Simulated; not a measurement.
## C2H8BBrSSi: nudged elastic band (part 2 of 2)

C2H8BBrSSi; RHF/def2-SVP. It belongs to a series of runs on one base structure; here: band between the two ends.

Geometry of the input (Å):
```
B  -0.4240  -1.5815  -1.0403
C  -0.0898  -0.4273  -0.0108
C  0.8797  -0.7495  1.1162
Br -2.0023  -0.6000  0.6888
Si 0.0558  1.3213  -0.7525
S  0.0601  2.8779  0.7345
H  -0.1737  -2.7165  -0.7492
H  -0.9000  -1.3203  -2.1080
H  1.8945  -0.7458  0.7071
H  0.6916  -1.7377  1.5344
H  0.8413  -0.0128  1.9176
H  1.3843  1.4188  -1.3977
H  -1.0223  1.5231  -1.7356
H  -1.2084  2.7211  1.1246
```

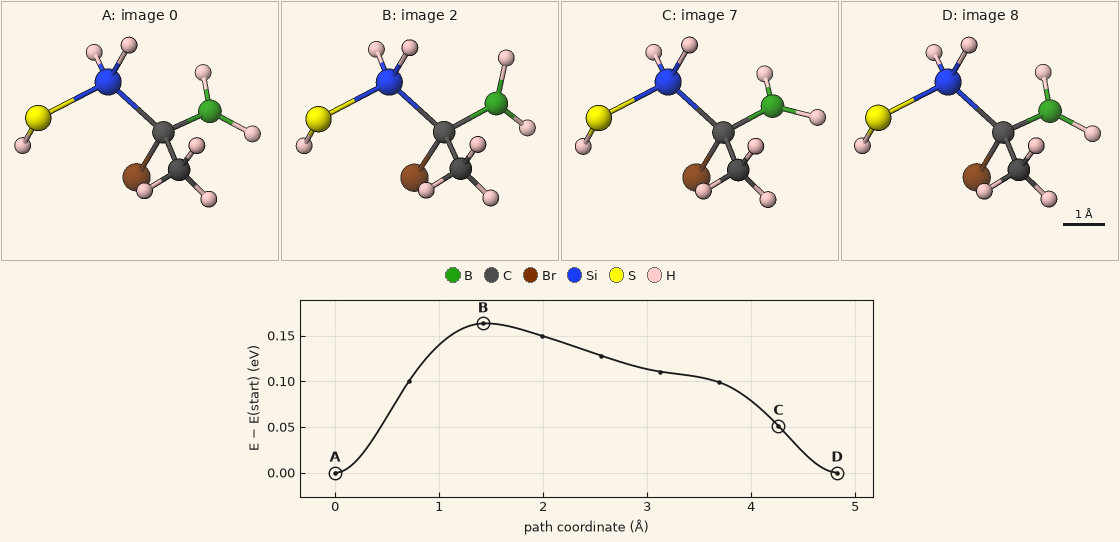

**Figure 1.** Images of the last band (counted from 0; ball-and-stick, seen at a tilt) above the energy along the path; the line is a cubic interpolation that uses the forces. The highest image is number 2, 0.163 eV above the start and 0.163 eV above the end (the climbing image); start and end have the same energy. The path is 4.83 Å long. The band converged in 19 iterations.

```
Total energy: -91521.72166571 eV, -3363.3612355637 hartree
Atom 0 at    -0.308587    -1.585533    -1.053654 Å, force     0.000901     0.001019    -0.002881 eV/Å
Atom 1 at    -0.250865    -0.432748     0.039257 Å, force     0.003482    -0.001453     0.006364 eV/Å
Atom 2 at     0.868040    -0.761445     1.041893 Å, force    -0.002786     0.001483     0.001538 eV/Å
Atom 3 at    -2.003368    -0.453788     1.003241 Å, force    -0.000122    -0.000674    -0.000587 eV/Å
Atom 4 at    -0.076997     1.300738    -0.736806 Å, force     0.000895     0.000939    -0.000524 eV/Å
Atom 5 at     0.048496     2.885231     0.713145 Å, force    -0.002473     0.000058    -0.000567 eV/Å
Atom 6 at    -0.789314    -2.648392    -0.789887 Å, force     0.000613     0.000422     0.000815 eV/Å
Atom 7 at     0.196089    -1.415509    -2.130941 Å, force    -0.003083    -0.000514    -0.002456 eV/Å
Atom 8 at     1.834009    -0.775186     0.528211 Å, force    -0.000264    -0.000297    -0.000034 eV/Å
Atom 9 at     0.714391    -1.737283     1.503867 Å, force     0.000246     0.000198    -0.000997 eV/Å
Atom 10 at     0.920750    -0.012623     1.831453 Å, force     0.000096    -0.000494    -0.000774 eV/Å
Atom 11 at     1.215004     1.353250    -1.455542 Å, force     0.000624    -0.000477     0.000296 eV/Å
Atom 12 at    -1.197060     1.511896    -1.675045 Å, force     0.000621    -0.000741    -0.000093 eV/Å
Atom 13 at    -1.183587     2.742293     1.209608 Å, force     0.001249     0.000531    -0.000101 eV/Å
Dipole moment:     0.187720    -0.234705    -0.145839 e Å
this run last wrote the band of iteration 19 to [file]
```

The last band as extended XYZ (Å, eV, eV/Å):
```
14
Properties=species:S:1:pos:R:3:forces:R:3 image=0 energy=-91521.88497
B    -0.4240   -1.5815   -1.0403    0.0059  -0.0024  -0.0080
C    -0.0898   -0.4273   -0.0108    0.0009  -0.0026   0.0029
C     0.8797   -0.7495    1.1162   -0.0026   0.0009   0.0015
Br   -2.0023   -0.6000    0.6888    0.0040   0.0006  -0.0008
Si    0.0558    1.3213   -0.7525   -0.0015   0.0003   0.0036
S     0.0601    2.8779    0.7345    0.0011   0.0052   0.0013
H    -0.1737   -2.7165   -0.7492   -0.0050  -0.0010   0.0012
H    -0.9000   -1.3203   -2.1080   -0.0027  -0.0014   0.0013
H     1.8945   -0.7458    0.7071    0.0016   0.0007  -0.0005
H     0.6916   -1.7377    1.5344    0.0002   0.0001  -0.0012
H     0.8413   -0.0128    1.9176   -0.0019   0.0000   0.0013
H     1.3843    1.4188   -1.3977   -0.0005   0.0012  -0.0010
H    -1.0223    1.5231   -1.7356   -0.0001  -0.0016  -0.0016
H    -1.2084    2.7211    1.1246    0.0005  -0.0001   0.0000
14
Properties=species:S:1:pos:R:3:forces:R:3 image=1 energy=-91521.78442
B    -0.3475   -1.5814   -1.0636   -0.0111   0.0038   0.0021
C    -0.1696   -0.4310    0.0224    0.0229  -0.0005  -0.0033
C     0.8661   -0.7558    1.0954    0.0009   0.0014   0.0148
Br   -2.0174   -0.5167    0.8280   -0.0031  -0.0163  -0.0440
Si   -0.0197    1.3077   -0.7430    0.0133   0.0029  -0.0015
S     0.0756    2.8861    0.7182    0.0043  -0.0004   0.0004
H    -0.4538   -2.7169   -0.7014    0.0828  -0.0203   0.0209
H    -0.3410   -1.3334   -2.2369   -0.1331   0.0218  -0.0304
H     1.8577   -0.7697    0.6321    0.0056   0.0019   0.0257
H     0.6886   -1.7361    1.5373   -0.0058   0.0007   0.0079
H     0.8804   -0.0090    1.8880   -0.0107   0.0012   0.0139
H     1.2746    1.3787   -1.4567    0.0153   0.0067   0.0002
H    -1.1406    1.5108   -1.6797    0.0147  -0.0014  -0.0010
H    -1.1664    2.7377    1.1886    0.0041  -0.0016  -0.0058
14
Properties=species:S:1:pos:R:3:forces:R:3 image=2 energy=-91521.72167
B    -0.3086   -1.5855   -1.0537    0.0009   0.0010  -0.0029
C    -0.2509   -0.4327    0.0393    0.0035  -0.0015   0.0064
C     0.8680   -0.7614    1.0419   -0.0028   0.0015   0.0015
Br   -2.0034   -0.4538    1.0032   -0.0001  -0.0007  -0.0006
Si   -0.0770    1.3007   -0.7368    0.0009   0.0009  -0.0005
S     0.0485    2.8852    0.7131   -0.0025   0.0001  -0.0006
H    -0.7893   -2.6484   -0.7899    0.0006   0.0004   0.0008
H     0.1961   -1.4155   -2.1309   -0.0031  -0.0005  -0.0025
H     1.8340   -0.7752    0.5282   -0.0003  -0.0003   0.0000
H     0.7144   -1.7373    1.5039    0.0002   0.0002  -0.0010
H     0.9207   -0.0126    1.8315    0.0001  -0.0005  -0.0008
H     1.2150    1.3533   -1.4555    0.0006  -0.0005   0.0003
H    -1.1971    1.5119   -1.6750    0.0006  -0.0007  -0.0001
H    -1.1836    2.7423    1.2096    0.0012   0.0005  -0.0001
14
Properties=species:S:1:pos:R:3:forces:R:3 image=3 energy=-91521.73528
B    -0.2984   -1.5890   -1.0448    0.0042  -0.0014  -0.0006
C    -0.2721   -0.4472    0.0483    0.0000  -0.0035   0.0048
C     0.8854   -0.7496    1.0223   -0.0082   0.0027  -0.0126
Br   -1.9827   -0.4417    1.0804    0.0009   0.0009   0.0059
Si   -0.1120    1.2876   -0.7400    0.0034  -0.0007   0.0009
S     0.0328    2.8702    0.7078    0.0011   0.0004  -0.0028
H    -1.0577   -2.5097   -0.9953   -0.0197   0.0106  -0.0130
H     0.5207   -1.5429   -1.9233    0.0188  -0.0063   0.0131
H     1.8361   -0.7505    0.4828    0.0031   0.0008  -0.0012
H     0.7612   -1.7239    1.4969    0.0045  -0.0007   0.0027
H     0.9407    0.0038    1.8067    0.0055   0.0012   0.0025
H     1.1684    1.3441   -1.4777   -0.0040  -0.0011  -0.0004
H    -1.2460    1.4955   -1.6619   -0.0054  -0.0014  -0.0018
H    -1.1893    2.7240    1.2266   -0.0043  -0.0014   0.0025
14
Properties=species:S:1:pos:R:3:forces:R:3 image=4 energy=-91521.75697
B    -0.3034   -1.5799   -1.0574   -0.0007   0.0024   0.0010
C    -0.2565   -0.4770    0.0666    0.0018  -0.0003   0.0016
C     0.9086   -0.7304    1.0420    0.0007   0.0003   0.0032
Br   -1.9622   -0.4580    1.1114    0.0029  -0.0014   0.0031
Si   -0.1273    1.2599   -0.7444   -0.0030  -0.0020   0.0005
S     0.0183    2.8492    0.6935   -0.0030  -0.0024  -0.0015
H    -1.2677   -2.2457   -1.2851   -0.0133   0.0177  -0.0212
H     0.6917   -1.7296   -1.7144    0.0098  -0.0132   0.0149
H     1.8543   -0.7243    0.4953    0.0019   0.0018  -0.0012
H     0.8084   -1.6986    1.5343    0.0043   0.0024   0.0014
H     0.9530    0.0363    1.8137    0.0024   0.0024  -0.0014
H     1.1418    1.3266   -1.5000   -0.0023  -0.0010  -0.0027
H    -1.2752    1.4483   -1.6527   -0.0021  -0.0044   0.0021
H    -1.1969    2.6943    1.2260    0.0006  -0.0024   0.0003
14
Properties=species:S:1:pos:R:3:forces:R:3 image=5 energy=-91521.77441
B    -0.3098   -1.5647   -1.0773    0.0027   0.0012   0.0058
C    -0.2408   -0.4888    0.0702    0.0045   0.0005  -0.0002
C     0.8856   -0.7339    1.0848   -0.0002   0.0012   0.0024
Br   -1.9848   -0.4539    1.0544    0.0002  -0.0029  -0.0007
Si   -0.0985    1.2472   -0.7518   -0.0017   0.0008  -0.0018
S     0.0545    2.8359    0.6847   -0.0021  -0.0011  -0.0003
H    -1.3398   -1.8854   -1.5897   -0.0057   0.0098  -0.0108
H     0.7255   -2.0169   -1.4842    0.0008  -0.0097   0.0045
H     1.8461   -0.7408    0.5644    0.0006   0.0008   0.0002
H     0.7660   -1.6977    1.5809    0.0017   0.0010   0.0003
H     0.9159    0.0396    1.8502    0.0008   0.0004  -0.0003
H     1.1731    1.3026   -1.5057   -0.0008  -0.0004  -0.0020
H    -1.2417    1.4397   -1.6631   -0.0015  -0.0014   0.0018
H    -1.1644    2.6879    1.2112    0.0007   0.0000   0.0011
14
Properties=species:S:1:pos:R:3:forces:R:3 image=6 energy=-91521.78612
B    -0.3212   -1.5699   -1.0825    0.0070  -0.0053  -0.0042
C    -0.2159   -0.4674    0.0468    0.0025   0.0015   0.0015
C     0.8446   -0.7443    1.1154    0.0022   0.0019  -0.0032
Br   -2.0209   -0.4679    0.9293    0.0003  -0.0052  -0.0012
Si   -0.0437    1.2669   -0.7558    0.0003   0.0012  -0.0009
S     0.1049    2.8476    0.6922   -0.0041   0.0013   0.0015
H    -1.2457   -1.5818   -1.8403   -0.0005   0.0188  -0.0159
H     0.5690   -2.3632   -1.2160   -0.0129  -0.0224   0.0194
H     1.8300   -0.7642    0.6429    0.0035   0.0028   0.0002
H     0.6832   -1.7128    1.5894    0.0042   0.0011  -0.0001
H     0.8546    0.0199    1.8907    0.0023   0.0008   0.0019
H     1.2437    1.3076   -1.4858   -0.0021   0.0040  -0.0008
H    -1.1666    1.4817   -1.6855   -0.0030   0.0003   0.0012
H    -1.1291    2.7187    1.1880    0.0002  -0.0008   0.0005
14
Properties=species:S:1:pos:R:3:forces:R:3 image=7 energy=-91521.83370
B    -0.3510   -1.5791   -1.0702   -0.0070  -0.0025   0.0051
C    -0.1635   -0.4409    0.0180    0.0130   0.0042  -0.0057
C     0.8458   -0.7424    1.1220    0.0096   0.0041  -0.0020
Br   -2.0208   -0.5560    0.8069    0.0079  -0.0269  -0.0153
Si   -0.0050    1.2962   -0.7550   -0.0014   0.0060   0.0012
S     0.1112    2.8704    0.7063   -0.0065   0.0051   0.0020
H    -1.0677   -1.3999   -2.0117    0.0352   0.0339  -0.0299
H     0.2520   -2.6098   -0.9650   -0.0672  -0.0505   0.0505
H     1.8492   -0.7586    0.6875    0.0111   0.0087  -0.0013
H     0.6611   -1.7188    1.5699    0.0118   0.0012  -0.0087
H     0.8315    0.0098    1.9093    0.0062   0.0005  -0.0010
H     1.2950    1.3472   -1.4621   -0.0015   0.0141  -0.0021
H    -1.1160    1.5127   -1.6980   -0.0039   0.0022   0.0038
H    -1.1347    2.7401    1.1710   -0.0073   0.0000   0.0033
14
Properties=species:S:1:pos:R:3:forces:R:3 image=8 energy=-91521.88486
B    -0.4192   -1.5821   -1.0420    0.0012   0.0047  -0.0177
C    -0.0939   -0.4276   -0.0093    0.0104  -0.0107   0.0013
C     0.8757   -0.7483    1.1185    0.0053  -0.0101  -0.0035
Br   -2.0045   -0.6041    0.6881   -0.0107  -0.0019   0.0023
Si    0.0505    1.3198   -0.7532    0.0160   0.0002   0.0009
S     0.0709    2.8798    0.7300   -0.0181   0.0015   0.0069
H    -0.8914   -1.3208   -2.1118   -0.0038  -0.0008   0.0083
H    -0.1674   -2.7173   -0.7531   -0.0029   0.0021   0.0080
H     1.8916   -0.7362    0.7115   -0.0085   0.0026   0.0066
H     0.6931   -1.7401    1.5311    0.0007   0.0054  -0.0008
H     0.8303   -0.0164    1.9239    0.0004   0.0036  -0.0043
H     1.3767    1.4117   -1.4036    0.0017   0.0038  -0.0064
H    -1.0302    1.5227   -1.7332   -0.0030  -0.0004   0.0039
H    -1.1952    2.7296    1.1319    0.0114  -0.0002  -0.0054
```

Results in brief:

```json
{"quantity": "outcome", "value": "converged"}
{"quantity": "highest image above the start", "value": "0.163 eV"}
{"quantity": "highest image above the end", "value": "0.163 eV"}
{"quantity": "wall time", "value": "5.8 min (CPU time 11 min)"}
{"quantity": "peak memory", "value": "0.51 GiB"}
```

Remarks:

Whether the highest image is a saddle point, and of what order, was not checked.

Hardware: 2 threads of Intel Xeon 6975P-C (Granite Rapids). The host was shared, and the program was a development build.
